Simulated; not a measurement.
**Single-point calculation of Lu$_{2}$Hg$_{2}$O**

Lu$_{2}$Hg$_{2}$O (slab, 5 atoms in the cell), set up with DFT, PBEsol, plane waves, PAW.

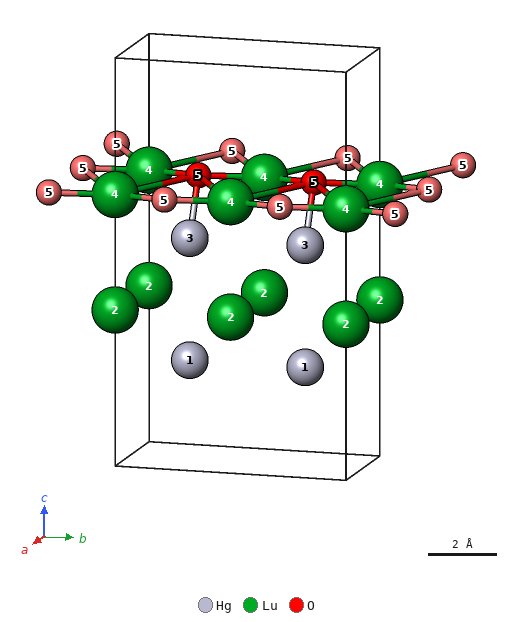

Figure 1. The structure as given in the input (ball-and-stick view of the 1 × 2 repeat of the cell, with the vacuum cut short, seen slightly off an axis; neighbours outside the cell are drawn fainter; atoms are numbered from 1 in the order of the input).

**Input**
```yaml
crystal:
  lattice:
    - [3.5896664529, 0.0, 0.0]
    - [0.0, 3.5896664529, 0.0]
    - [0.0, 0.0, 24.3844996794]
  atoms:
    - { symbol: Xx, position: [0.5, 0.5, 0.3485820957] }
    - { symbol: Lu, position: [0.0, 0.0, 0.422187593] }
    - { symbol: Hg, position: [0.5, 0.5, 0.5013334686] }
    - { symbol: Lu, position: [0.0, 0.0, 0.5667269924] }
    - { symbol: O, position: [0.25, 0.5, 0.5724446278] }
basis:
  ecutwfc: 420
kpoints:
  mp_grid: { grid: [8, 8, 1] }
hamiltonian:
  xc: pbesol
scf:
  occupations: { method: gaussian, width: 0.1 }
  max_iter: 75
output:
  forces: true
  eigenvalues: true
efield:
  axis: 3
  dipole_correction: true
  ramp_width: 0.04
```

Hardware: 4 threads of Intel Xeon (Granite Rapids), 16 GiB of memory available, shared host.

Command:
```bash
dft run input.yaml --threads 4 --pin off --max-ram 10240MiB --backend cpu --events-out ev --progress --plain --runs-dir out
```

**The program's output**
```
Error: YAML parse error: error: line 7 column 17: `Xx` is not an element symbol (H … Og, case-exact)
 --> <input>:7:17
  |
5 |     - [0.0, 0.0, 24.3844996794]
6 |   atoms:
7 |     - { symbol: Xx, position: [0.5, 0.5, 0.3485820957] }
  |                 ^ `Xx` is not an element symbol (H … Og, case-exact)
8 |     - { symbol: Lu, position: [0.0, 0.0, 0.422187593] }
9 |     - { symbol: Hg, position: [0.5, 0.5, 0.5013334686] }
  |
```

**What the run reported**

```csv
quantity,value
outcome,refused by the program
```

A setting was made wrong on purpose: an unknown element (`crystal.atoms[0].symbol`). The program refused the input: “YAML parse error: error: line 7 column 17: `Xx` is not an element symbol (H … Og, case-exact) --> <input>:7:17 | 5 | - [0.0, 0.0, 24.3844996794] 6 | atoms: 7 | - { symbol: Xx, position: [0.5, 0.5, 0.3485820957] } | ^ `Xx` is not an element symbol (H … Og, case-exact) 8 | - { symbol: Lu, position: [0.0, 0.0, …”

Timing: the run behind this (5 atoms in its input) lasted 0.02 s of wall time on 4 threads of Intel Xeon 6975P-C (Granite Rapids). The machine was shared with other jobs. The program was a development build.
